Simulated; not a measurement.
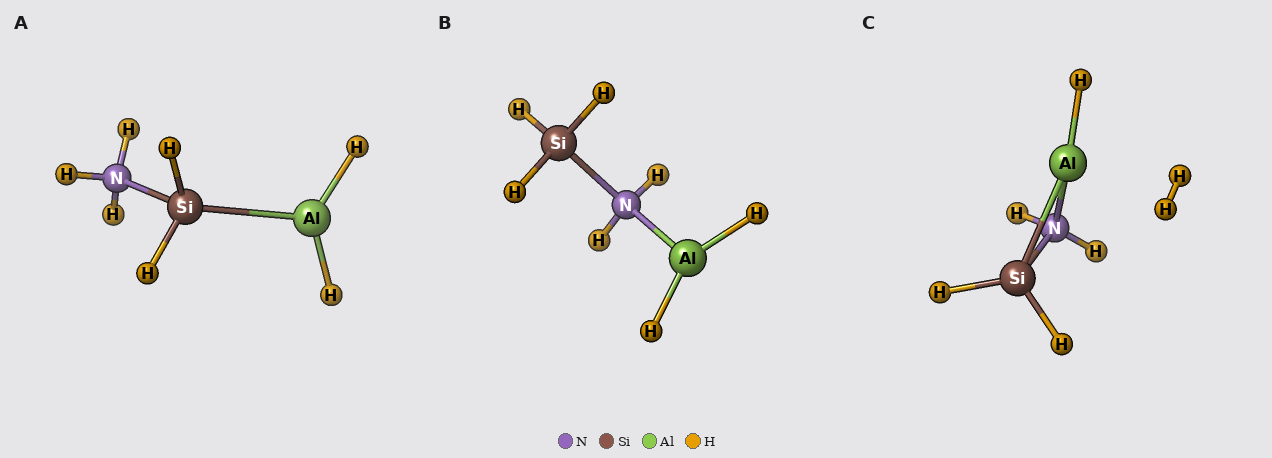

3 stationary structures of one formula. State: charge +1, singlet. Geometries: PBE0-D4/def2-TZVP. Electronic energies: B3LYP-D4/def2-TZVPP, without zero-point energy. No frequency run is at hand to confirm each as a minimum. Each is one conformer, not always the lowest.

### Which structure is the most stable?

B is lowest; A lies 0.761 eV above it, C lies 1.433 eV above it.

Cost: 3 timed runs behind this (B3LYP-D4/def2-TZVPP; inputs of 10 atoms) took 2.7 to 2.9 s of wall time each, on 2 threads of Arm Neoverse V2. The hosts were shared, so the times are rough. The program was a development build.
